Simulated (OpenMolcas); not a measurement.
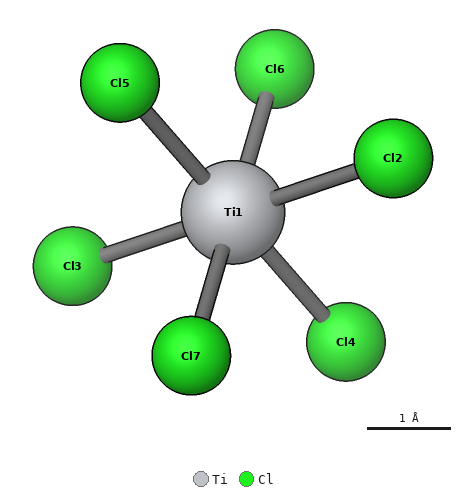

The structure (ball-and-stick view, seen at a tilt; atoms are numbered from 1 in the order of the input). Sticks mark near contacts. Bond lengths as drawn: Cl–Ti 2.43 Å.

TiCl₆ (charge −3): single-point calculation (part 1 of 2)

The run: single-point calculation of TiCl₆, charge −3, multiplicity 4. Method and program: CASPT2/ANO-RCC-VDZP, DKH2 (OpenMolcas 26.06).

The geometry is that of the parent species in another charge or spin state. The geometry comes from this level: GFN2-xTB.

**What the program printed**
```
--- Start Module: gateway ---

                                              &GATEWAY

                       available to each process: 1.9 GB of memory, 1 thread

++    Symmetry information:
      ---------------------

                    Character Table for C1

                             E
                    a        1  x, y, xy, Rz, z, xz, Ry, yz, Rx, I
--

++    Basis set information:
      ----------------------

      Basis set label: TI.ANO-RCC...5S4P2D1F.

      Electronic valence basis set:
      ------------------
      Associated Effective Charge  22.000000 au
      Associated Actual Charge     22.000000 au
      Nuclear Model: Point charge

      Shell  nPrim  nBasis  Cartesian Spherical Contaminant
         s      21       5        X
         p      15       4        X
         d      10       2                 X
         f       6       1                 X

      Basis set label: CL.ANO-RCC...4S3P1D.

      Electronic valence basis set:
      ------------------
      Associated Effective Charge  17.000000 au
      Associated Actual Charge     17.000000 au
      Nuclear Model: Point charge

      Shell  nPrim  nBasis  Cartesian Spherical Contaminant
         s      17       4        X
         p      12       3        X
         d       5       1                 X
--

++    Molecular structure info:
      -------------------------

                    ************************************************
                    **** Cartesian Coordinates / bohr, angstrom ****
                    ************************************************

     Center  Label                x              y              z                     x              y              z
        1      TI1              0.000718      -0.000548       0.000151              0.000380      -0.000290       0.000080
        2      CL2             -0.031313      -0.017839       4.596022             -0.016570      -0.009440       2.432110
        3      CL3              0.031710       0.018557      -4.596267              0.016780       0.009820      -2.432240
        4      CL4              4.595965       0.007578       0.031445              2.432080       0.004010       0.016640
        5      CL5             -4.596267      -0.007068      -0.031558             -2.432240      -0.003740      -0.016700
        6      CL6             -0.009316       4.595436       0.016535             -0.004930       2.431800       0.008750
        7      CL7              0.008485      -4.596116      -0.016327              0.004490      -2.432160      -0.008640

                    ***************************************
                    *    InterNuclear Distances / bohr    *
                    ***************************************

               1 TI1           2 CL2           3 CL3           4 CL4           5 CL5           6 CL6
    1 TI1      0.000000
    2 CL2      4.596015        0.000000
    3 CL3      4.596563        9.192577        0.000000
    4 CL4      4.595361        6.499824        6.499867        0.000000
    5 CL5      4.597100        6.500264        6.500415        9.192460        0.000000
    6 CL6      4.596024        6.500345        6.498265        6.500560        6.498113        0.000000
    7 CL7      4.595604        6.498921        6.501662        6.499327        6.501026        9.191628

               7 CL7
    7 CL7      0.000000

                    *******************************************
                    *    InterNuclear Distances / angstrom    *
                    *******************************************

               1 TI1           2 CL2           3 CL3           4 CL4           5 CL5           6 CL6
    1 TI1      0.000000
    2 CL2      2.432106        0.000000
    3 CL3      2.432396        4.864502        0.000000
    4 CL4      2.431760        3.439559        3.439582        0.000000
    5 CL5      2.432680        3.439791        3.439872        4.864440        0.000000
    6 CL6      2.432111        3.439835        3.438734        3.439948        3.438653        0.000000
    7 CL7      2.431889        3.439081        3.440531        3.439296        3.440195        4.864000

               7 CL7
    7 CL7      0.000000
--

            Nuclear Potential Energy           1116.10585763 au

--- Stop Module: gateway /rc=_RC_ALL_IS_WELL_ ---
--- Module gateway spent 2 seconds ---

--- Start Module: seward ---

                                              &SEWARD

                       available to each process: 1.9 GB of memory, 1 thread

               SEWARD will generate:
                  Multipole Moment integrals up to order  2
                  Kinetic Energy integrals
                  Nuclear Attraction integrals (point charge)
                  One-Electron Hamiltonian integrals
                  Velocity integrals
                  Relativistic Douglas-Kroll-Hess integrals:
                    - Parametrization         : EXP
                    - DKH order of Hamiltonian: 2
                    - DKH order of Properties : 0
                         - multipole moment operators
                         - electric potential operators
                         - contact operators
                  Orbital angular momentum around (  0.0000  -0.0000   0.0000 )
                  Velocity quadrupole around (  0.0000  -0.0000   0.0000 )
                  Atomic mean-field integrals
                  RI decomposed two-electron repulsion integrals stored Cholesky style
                   - acCD auxiliary basis
                   - CD Threshold:   1.00E-04

                   Integrals are discarded if absolute value <: 1.00E-14
                   Integral cutoff threshold is set to       <: 1.00E-16

            Nuclear Potential Energy           1116.10585763 au

      Basis set specifications :
      Symmetry species         a
      Basis functions          142

--- Stop Module: seward /rc=_RC_ALL_IS_WELL_ ---
--- Module seward spent 8 seconds ---

--- Start Module: rasscf ---

                                              &RASSCF

                       available to each process: 1.9 GB of memory, 1 thread

      Header of the ONEINT file:
      --------------------------

      OrdInt status: non-squared

      Cartesian coordinates in angstrom:
      -----------------------------------------------------
      No.  Label        X            Y            Z
      -----------------------------------------------------
       1   TI1        0.00038000  -0.00029000   0.00008000
       2   CL2       -0.01657000  -0.00944000   2.43211000
       3   CL3        0.01678000   0.00982000  -2.43224000
       4   CL4        2.43208000   0.00401000   0.01664000
       5   CL5       -2.43224000  -0.00374000  -0.01670000
       6   CL6       -0.00493000   2.43180000   0.00875000
       7   CL7        0.00449000  -2.43216000  -0.00864000
      -----------------------------------------------------
      Nuclear repulsion energy = 1116.10585763

++    Wave function specifications:
      -----------------------------

      Number of closed shell electrons         122
      Number of electrons in active shells       5
      Max number of holes in RAS1 space          0
      Max nr of electrons in RAS3 space          0
      Number of inactive orbitals               61
      Number of active orbitals                  7
      Number of secondary orbitals              74
      Spin quantum number                      1.5
      State symmetry                             1
--

++    Orbital specifications:
      -----------------------

      Symmetry species                           1
                                                 a
      Frozen orbitals                            0
      Inactive orbitals                         61
      Active orbitals                            7
      RAS1 orbitals                              0
      RAS2 orbitals                              7
      RAS3 orbitals                              0
      Secondary orbitals                        74
      Deleted orbitals                           0
      Number of basis functions                142
--

++    CI expansion specifications:
      ----------------------------

      Number of CSFs                           224
      Number of determinants                   245
      Number of root(s) required                 1
      Root chosen for geometry opt.              1
      CI root used                               1

      highest root included in the CI            1
      max. size of the explicit Hamiltonian    200
--

++    Optimization specifications:
      ----------------------------

      RASSCF algorithm: LK RI/DF
      Maximum number of macro iterations       200
      Maximum number of SX iterations          100
      Threshold for RASSCF energy            1.000E-08
      Threshold for max MO rotation          1.000E-01
      Threshold for max BLB element          1.000E-04
      Level shift parameter                  5.000E-01
      Make Quasi-Newton update
--

      The MO-coefficients are taken from the file:
      step2.RasOrb
      Title: RASSCF average (pseudo-natural) orbitals

      Total molecular charge   -3.00

      ************************************************************************************************************************
      *                                            Wave function control section                                             *
      ************************************************************************************************************************

                                         RASSCF iterations: Energy and convergence statistics
                                         ----------------------------------------------------

          iter iter root      energy       change     param      element    value   shift minimum  type update hh:mm:ss
 Nr of preliminary CI iterations:   1
      Total energies have been shifted. Add                -3000.00 au
        1   1   22    1  -618.37033361    0.00E+00   6.58E-02   37 140 1  9.48E-02*  0.54   0.00    SX    NO    0:00:02
        2   3   26    1  -618.39108180   -2.07E-02*  2.68E-02   37 133 1 -2.34E-02*  0.51   0.00    SX    NO    0:00:01
        3   1   25    1  -618.39286807   -1.79E-03*  2.23E-02   53  67 1 -7.64E-03*  0.51   0.00    SX    NO    0:00:01
        4   3   25    1  -618.39349993   -6.32E-04*  3.16E-02   48  62 1 -4.57E-03*  0.51   0.00    SX    NO    0:00:01
        5   3   24    1  -618.39388218   -3.82E-04*  1.46E-01*  48  62 1 -3.62E-03*  0.51   2.50    QN   YES    0:00:01
        6   3   22    1  -618.39491227   -1.03E-03* -9.22E-02   36  68 1 -4.16E-03*  0.51   1.37    QN   YES    0:00:01
        7   3   23    1  -618.39518581   -2.74E-04* -2.81E-02   36  68 1 -3.94E-03*  0.51   1.16    QN   YES    0:00:01
        8   3   22    1  -618.39536298   -1.77E-04* -5.78E-02   53  67 1  2.95E-03*  0.51   2.50    QN   YES    0:00:01
        9   3   21    1  -618.39569777   -3.35E-04* -4.69E-02   47  68 1  1.64E-03*  0.51   1.64    QN   YES    0:00:01
       10   3   22    1  -618.39587431   -1.77E-04* -8.11E-02   36  68 1  3.61E-03*  0.51   2.27    QN   YES    0:00:01
       11   3   22    1  -618.39618180   -3.07E-04* -1.41E-01*  36  68 1  7.37E-03*  0.51   2.14    QN   YES    0:00:01
       12   3   22    1  -618.39656988   -3.88E-04*  5.71E-02   36  68 1  1.41E-02*  0.51   0.93    QN   YES    0:00:01
       13   3   21    1  -618.39700651   -4.37E-04*  2.80E-01*  36  68 1  1.32E-02*  0.51   2.50    QN   YES    0:00:01
       14   3   18    1  -618.39816508   -1.16E-03* -7.34E-02   53  67 1 -6.97E-03*  0.51   0.80    QN   YES    0:00:01
       15   3   18    1  -618.39880072   -6.36E-04*  7.74E-02   36  68 1 -1.07E-02*  0.51   0.91    QN   YES    0:00:01
       16   3   17    1  -618.39963177   -8.31E-04*  6.11E-02   36  68 1 -6.85E-03*  0.51   1.33    QN   YES    0:00:01
       17   3   17    1  -618.40022979   -5.98E-04* -5.92E-02   36  68 1 -6.24E-03*  0.51   1.71    QN   YES    0:00:01
       18   3   15    1  -618.40077564   -5.46E-04* -4.66E-02   48  75 1 -3.26E-03*  0.51   1.52    QN   YES    0:00:01
       19   3   16    1  -618.40111072   -3.35E-04* -2.53E-02   53  67 1  2.86E-03*  0.51   1.55    QN   YES    0:00:01
       20   3   15    1  -618.40128528   -1.75E-04* -8.20E-03   36  68 1  2.80E-03*  0.51   1.47    QN   YES    0:00:01
       21   3   14    1  -618.40133695   -5.17E-05* -3.45E-03   36  77 1 -7.55E-04*  0.51   1.32    QN   YES    0:00:01
       22   3   12    1  -618.40134676   -9.81E-06*  1.58E-03   48  75 1  4.44E-04*  0.51   1.39    QN   YES    0:00:01
       23   3   12    1  -618.40134961   -2.85E-06*  1.18E-03   36  68 1 -4.33E-04*  0.51   1.48    QN   YES    0:00:01
       24   3   11    1  -618.40135067   -1.06E-06* -1.72E-03   63 124 1  1.54E-04*  0.51   1.46    QN   YES    0:00:01
       25   3   10    1  -618.40135111   -4.43E-07* -1.75E-03   55  69 1 -7.55E-05   0.51   1.68    QN   YES    0:00:01
       26   3   11    1  -618.40135143   -3.25E-07* -2.52E-03   36  68 1  1.46E-04*  0.51   2.46    LS   YES    0:00:01
       27   3   12    1  -618.40135150   -6.42E-08* -6.31E-04   36  68 1  2.91E-04*  0.51   0.63    QN   YES    0:00:01
       28   3   11    1  -618.40135184   -3.42E-07* -4.66E-03   36  68 1  1.26E-04*  0.51   2.50    QN   YES    0:00:01
       29   3   11    1  -618.40135276   -9.23E-07* -1.01E-02   36  68 1 -1.92E-04*  0.51   1.93    QN   YES    0:00:01
       30   3   12    1  -618.40135394   -1.18E-06* -2.37E-02   36  68 1 -4.37E-04*  0.51   2.50    QN   YES    0:00:01
       31   3   13    1  -618.40135624   -2.31E-06* -3.83E-02   36  68 1 -6.31E-04*  0.51   2.10    QN   YES    0:00:01
       32   3   13    1  -618.40135929   -3.05E-06* -3.42E-02   36  68 1 -6.61E-04*  0.51   1.48    QN   YES    0:00:01
       33   3   13    1  -618.40136208   -2.79E-06* -1.89E-02   36  68 1 -4.32E-04*  0.51   1.42    QN   YES    0:00:01
       34   3   11    1  -618.40136510   -3.02E-06*  4.24E-03   40  68 1 -2.82E-04*  0.51   1.55    QN   YES    0:00:01
       35   3   12    1  -618.40136637   -1.27E-06* -7.79E-03   36  68 1  2.73E-04*  0.51   1.34    QN   YES    0:00:01
       36   3   11    1  -618.40136687   -5.02E-07*  3.03E-03   36  68 1  2.24E-04*  0.51   1.68    QN   YES    0:00:01
       37   3   10    1  -618.40136720   -3.29E-07* -3.13E-03   63  94 1 -6.53E-05   0.51   1.28    QN   YES    0:00:01
       38   3    9    1  -618.40136727   -7.13E-08* -4.61E-03   52  62 1 -2.99E-05   0.51   2.50    LS   YES    0:00:01
       39   3   11    1  -618.40136721    5.92E-08* -2.50E-03   36  68 1 -1.27E-04*  0.51   0.22    LS   YES    0:00:01
       40   3   10    1  -618.40136728   -6.57E-08* -2.09E-03   36  68 1 -7.43E-05   0.51   1.22    QN   YES    0:00:01
       41   3   10    1  -618.40136730   -2.61E-08* -3.09E-03   36  68 1 -4.36E-05   0.51   2.50    LS   YES    0:00:01
       42   3    9    1  -618.40136729    1.37E-08* -1.50E-03   46  62 1 -2.67E-05   0.51   0.30    LS   YES    0:00:01
       43   3    9    1  -618.40136730   -1.48E-08* -1.57E-03   46  62 1 -2.68E-05   0.51   1.39    QN   YES    0:00:01
       44   3    7    1  -618.40136732   -1.54E-08* -1.83E-03   46  62 1 -2.67E-05   0.51   1.93    QN   YES    0:00:01
       45   3    8    1  -618.40136734   -1.53E-08*  7.74E-04   46  62 1 -2.66E-05   0.51   1.54    QN   YES    0:00:01
       46   3    8    1  -618.40136735   -1.07E-08* -5.51E-04   46  62 1 -2.67E-05   0.51   2.28    QN   YES    0:00:01
       47   3    9    1  -618.40136736   -1.73E-08*  4.25E-04   46  62 1 -2.68E-05   0.51   1.84    QN   YES    0:00:01
       48   3    8    1  -618.40136738   -2.04E-08*  7.56E-04   46  62 1 -2.69E-05   0.51   2.15    QN   YES    0:00:01
       49   3    9    1  -618.40136741   -3.01E-08* -1.13E-03   46  62 1 -2.70E-05   0.51   2.03    QN   YES    0:00:01
       50   3    9    1  -618.40136745   -4.00E-08*  1.38E-03   46  62 1 -2.69E-05   0.51   2.10    QN   YES    0:00:01
       51   3   10    1  -618.40136751   -5.49E-08* -1.77E-03   63  69 1 -3.52E-05   0.51   2.00    QN   YES    0:00:01
       52   3   10    1  -618.40136758   -6.84E-08* -2.22E-03   63  69 1 -4.12E-05   0.51   1.96    QN   YES    0:00:01
       53   3    9    1  -618.40136766   -8.19E-08*  2.66E-03   63  69 1 -3.37E-05   0.51   1.94    QN   YES    0:00:01
       54   3   10    1  -618.40136775   -9.58E-08*  3.31E-03   48  62 1 -3.47E-05   0.51   2.00    QN   YES    0:00:01
       55   3   10    1  -618.40136787   -1.19E-07*  4.41E-03   55  69 1  3.49E-05   0.51   2.04    QN   YES    0:00:01
       56   3   10    1  -618.40136803   -1.57E-07*  5.90E-03   63  70 1  6.91E-05   0.51   2.05    QN   YES    0:00:01
       57   3   10    1  -618.40136824   -2.07E-07*  7.19E-03   63  69 1  1.06E-04*  0.51   1.90    QN   YES    0:00:01
       58   3    9    1  -618.40136848   -2.47E-07* -7.49E-03   63  69 1  1.17E-04*  0.51   1.87    QN   YES    0:00:01
       59   3   10    1  -618.40136874   -2.55E-07* -6.50E-03   63  69 1  8.87E-05   0.51   1.82    QN   YES    0:00:01
       60   3   10    1  -618.40136896   -2.26E-07* -4.98E-03   48  62 1  5.14E-05   0.51   1.80    QN   YES    0:00:01
       61   3   10    1  -618.40136915   -1.84E-07* -4.04E-03   52  71 1 -4.48E-05   0.51   1.88    QN   YES    0:00:01
       62   3    9    1  -618.40136931   -1.59E-07* -3.94E-03   63  69 1 -7.06E-05   0.51   1.88    QN   YES    0:00:01
       63   3   10    1  -618.40136946   -1.53E-07*  4.03E-03   63  69 1 -8.37E-05   0.51   1.78    QN   YES    0:00:01
       64   3   10    1  -618.40136960   -1.42E-07*  3.43E-03   63  69 1 -6.71E-05   0.51   1.74    QN   YES    0:00:01
       65   3   10    1  -618.40136971   -1.06E-07*  1.97E-03   55  69 1  3.69E-05   0.51   1.67    QN   YES    0:00:01
       66   3    9    1  -618.40136977   -5.72E-08* -7.50E-04   52  71 1  2.99E-05   0.51   1.65    QN   YES    0:00:01
       67   3    8    1  -618.40136979   -2.58E-08* -3.28E-04   52  71 1  1.42E-05   0.51   1.60    QN   YES    0:00:01
       68   3    8    1  -618.40136981   -1.47E-08*  4.16E-04   52  62 1  1.11E-05   0.51   2.11    QN   YES    0:00:01
       69   3    8    1  -618.40136982   -1.41E-08*  6.18E-04   52  71 1 -1.46E-05   0.51   1.93    QN   YES    0:00:01
       70   3    8    1  -618.40136984   -1.54E-08*  7.52E-04   52  71 1 -2.14E-05   0.51   1.88    QN   YES    0:00:01
       71   3    8    1  -618.40136985   -1.52E-08*  6.33E-04   52  71 1 -1.85E-05   0.51   1.70    QN   YES    0:00:01
       72   3    8    1  -618.40136986   -1.11E-08* -3.06E-04   58  62 1  1.31E-05   0.51   1.64    QN   YES    0:00:01
       73   3    7    1  -618.40136987   -5.57E-09   2.00E-04   58  62 1  8.28E-06   0.51   1.62    QN   YES    0:00:01
      Convergence after 73 iterations
       74   1    7    1  -618.40136987   -1.84E-09   2.00E-04   63  70 1  4.52E-06   0.51   1.62    QN   YES    0:00:01
```

Time and hardware: the OpenMolcas run behind this (7 atoms in its input) took 1.7 min (wall time) on one thread of Arm Neoverse V2. Launch command: `pymolcas step7.input > step7.log`. The host was shared with other jobs, which can slow a run.
